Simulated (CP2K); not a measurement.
# The C K edge of 1,2,3-triazole in the gas phase

The C K edge of one free molecule of 1,2,3-triazole (C₂H₃N₃), computed by linear-response time-dependent DFT in CP2K (PBE with 45 % exact exchange, aug-cc-pVDZ basis) at a relaxed geometry; the core level is corrected by the GW2X method. Each line is drawn as a Gaussian of 0.5 eV full width. The dashed line marks the ionisation threshold.

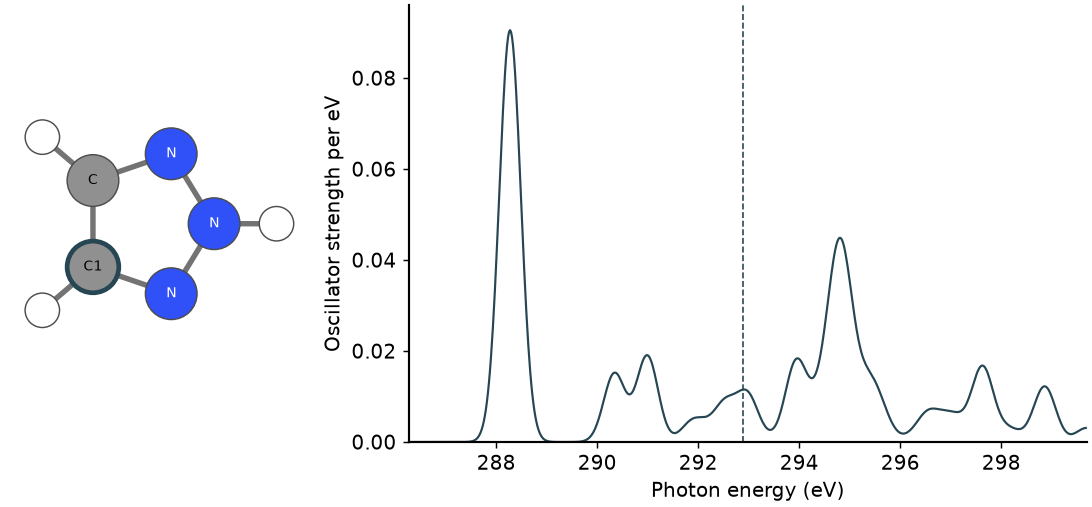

The first maximum lies at 288.3 eV, 4.6 eV below the threshold at 292.9 eV. C1 stands for two atoms with the same bonds; the curves are for one atom. Against measured spectra such C 1s lines come out up to 2.5 eV too high, by how much varies from molecule to molecule. Vibrations aren't included. Lines above the threshold stand for a continuum and depend on the basis set.

Run time: 14 s on 2 threads of Arm Neoverse V2, shared host (CP2K, core-level spectrum, PBEh(45%), all-electron, C2H3N3, 8 atoms, basis aug-cc-pVDZ).
